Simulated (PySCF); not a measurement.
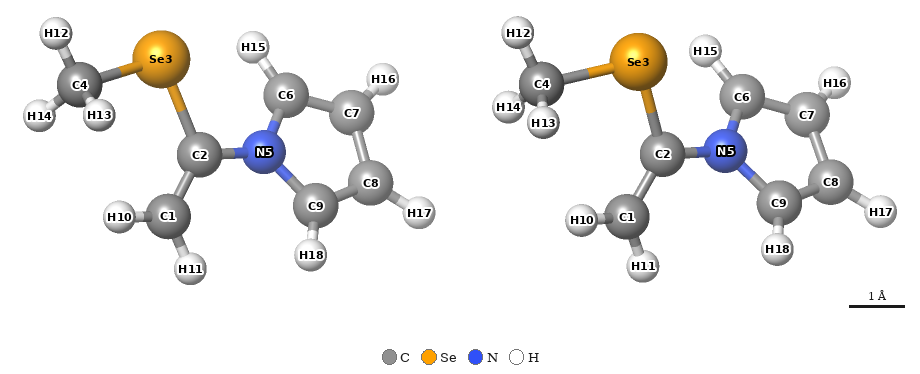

Two geometries of C$_{7}$H$_{9}$NSe, drawn at one scale. One is the start of a relaxation, the other its converged end. Style: ball-and-stick. Shown at a tilt.

The calculation used PBE0-D3(BJ)/def2-SVP geometry optimisation, gas phase in PySCF. 

> Which one is relaxed?

The right one is the relaxed one. The start comes from GFN2-xTB. Se3 moves most after the best rigid fit: 0.58 Å. Largest moves by element: Se 0.58 Å, H 0.37 Å, C 0.16 Å, N 0.08 Å. Some distances before and after: C2–Se3 1.931 → 1.907 Å, C1–H11 1.075 → 1.092 Å, C2–N5 1.389 → 1.405 Å, C1–H10 1.073 → 1.089 Å. Bond angles that change, for instance: C1–C2–Se3 123.2° → 125.7°, C2–Se3–C4 101.0° → 98.8°. After 9 geometry steps the energy has fallen by 3.02 kcal/mol. The run took roughly 9 core-minutes on a shared host.
